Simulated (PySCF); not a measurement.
Run report: C5H6S2, NMR shielding calculation

System: C5H6S2 (2-(methylthio)thiophene), SMILES CSc1cccs1.
Method: GIAO PBE0/pcSseg-1 NMR shielding, non-relativistic, gas phase (PySCF 2.14.0).

The geometry comes from this level: GFN2-xTB, MD frame at 250 fs, 200 K. It belongs to a series of runs on one base structure; here: MD frame at 250 fs, 200 K. Figures and captions count atoms from 1; the log counts them from 0 in places.

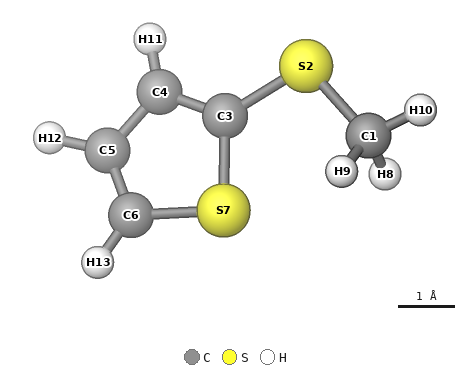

**Figure 1.** The structure (ball-and-stick view, seen at a tilt; atoms are numbered from 1 in the order of the input). Bond lengths as drawn: C–C 1.35 to 1.42 Å, C–H 1.04 to 1.13 Å and C–S 1.73 to 1.82 Å.

## The input
```
{"job": {"kind": "nmr", "xc": "PBE0", "basis": "pcSseg-1", "pop": false}, "charge": 0, "multiplicity": 1}
C      2.459900    -0.198700     0.652700
S      1.587500     0.041400    -0.927600
C     -0.115200    -0.021100    -0.482200
C     -1.217900     0.140000    -1.249000
C     -2.400300     0.089200    -0.463800
C     -2.190500     0.001300     0.866700
S     -0.506000    -0.204500     1.224500
H      2.300600    -1.248400     0.999200
H      2.050500     0.431500     1.465200
H      3.530500    -0.163900     0.486300
H     -1.218200     0.181000    -2.293100
H     -3.398300     0.244700    -0.973600
H     -2.919200     0.154100     1.639400
```

The first line tells a small driver script what to run in PySCF; the rest is the geometry in Å.

Hardware: 1 CPU thread, shared host.

Run as:
```bash
OMP_NUM_THREADS=1 python <driver script> task.json out
```

## Output
```
coarse grid: 12400 points
cycle   1  E = -989.8425849669  dE =  1.121e+00  |g| = 3.545e-01  |ddm| = 3.705e+00
cycle   2  E = -989.8077619588  dE =  3.482e-02  |g| = 5.011e-01  |ddm| = 8.571e-01
cycle   3  E = -989.8739334240  dE = -6.617e-02  |g| = 8.903e-02  |ddm| = 6.104e-01
cycle   4  E = -989.8761253180  dE = -2.192e-03  |g| = 2.844e-02  |ddm| = 1.368e-01
cycle   5  E = -989.8762949448  dE = -1.696e-04  |g| = 1.233e-02  |ddm| = 4.201e-02
cycle   6  E = -989.8763328064  dE = -3.786e-05  |g| = 3.961e-03  |ddm| = 1.775e-02
cycle   7  E = -989.8763364366  dE = -3.630e-06  |g| = 1.334e-03  |ddm| = 4.803e-03
final grid: 111768 points
cycle   8  E = -989.9233820729  dE = -1.606e-05  |g| = 1.038e-02  |ddm| = 3.375e-02
cycle   9  E = -989.9233551293  dE =  2.694e-05  |g| = 1.441e-02  |ddm| = 2.421e-02
cycle  10  E = -989.9234086146  dE = -5.349e-05  |g| = 1.297e-03  |ddm| = 1.597e-02
cycle  11  E = -989.9234090754  dE = -4.609e-07  |g| = 3.124e-04  |ddm| = 1.782e-03
cycle  12  E = -989.9234090976  dE = -2.220e-08  |g| = 1.012e-04  |ddm| = 3.940e-04
cycle  13  E = -989.9234090999  dE = -2.240e-09  |g| = 4.178e-05  |ddm| = 1.391e-04
cycle  14  E = -989.9234091003  dE = -4.220e-10  |g| = 1.127e-05  |ddm| = 4.617e-05
```

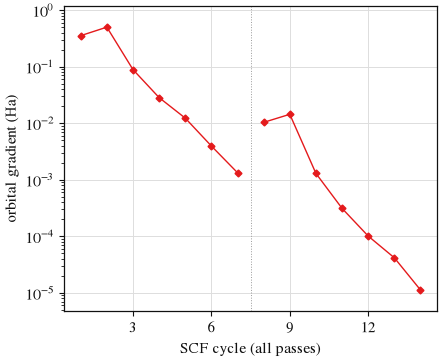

**Figure 2.** Convergence of the self-consistent field: orbital gradient against the SCF cycle. The dotted line marks the change from a coarse to the final integration grid. The first 7 cycles use a coarse grid, the final grid takes over at cycle 8, and the field converges after 14 cycles in all.

```
converged SCF energy = -989.9234091003

GIAO shielding tensors (ppm)
atom      isotropic    diamagn.    paramagn.     s11        s22        s33       span
  0 C      161.596     252.420     -90.824    141.602    158.027    185.160     43.558
  1 S      465.928    1055.012    -589.084    285.118    416.014    696.651    411.534
  2 C       31.268     265.056    -233.788    -37.101     19.774    111.130    148.232
  3 C       66.213     249.234    -183.022    -13.167     58.669    153.136    166.302
  4 C       50.464     255.042    -204.578    -29.166     41.959    138.600    167.766
  5 C       58.376     260.703    -202.326    -24.900     55.903    144.126    169.027
  6 S      269.247    1057.848    -788.600     98.032    341.862    367.848    269.816
  7 H       28.483      29.912      -1.429     24.279     25.977     35.193     10.914
  8 H       28.572      29.772      -1.200     23.421     28.256     34.038     10.617
  9 H       29.161      27.979       1.182     23.960     25.985     37.537     13.577
 10 H       25.355      32.279      -6.923     21.879     24.986     29.200      7.322
 11 H       23.828      27.816      -3.988     20.293     24.057     27.134      6.841
 12 H       24.710      30.560      -5.849     21.704     24.411     28.015      6.311
```

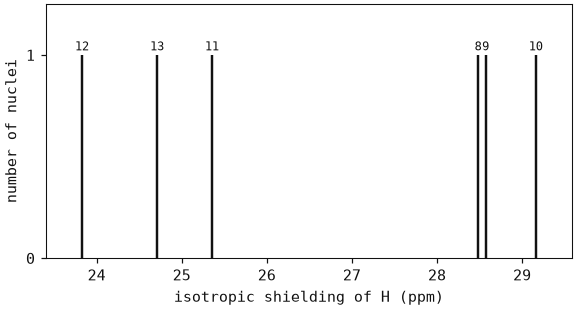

**Figure 3.** Isotropic shieldings of the hydrogen nuclei in this fixed geometry, labelled by atom number; shielding grows to the right, so chemical shift grows to the left. The least shielded is H12 (23.8 ppm), the most shielded H10 (29.2 ppm).

## Key numbers

| quantity | value |
| --- | --- |
| outcome | converged |
| total energy | −989.923409 hartree |
| HOMO | −5.95 eV |
| LUMO | −0.46 eV |
| dipole moment | 0.95 D |
| isotropic shielding, C | 31.3 to 161.6 ppm |
| isotropic shielding, S | 269.2 to 465.9 ppm |
| isotropic shielding, H | 23.8 to 29.2 ppm |
| wall time | 46 s |
| peak memory | 0.74 GiB |

Hardware: one thread of AMD EPYC. The machine was shared with other jobs.
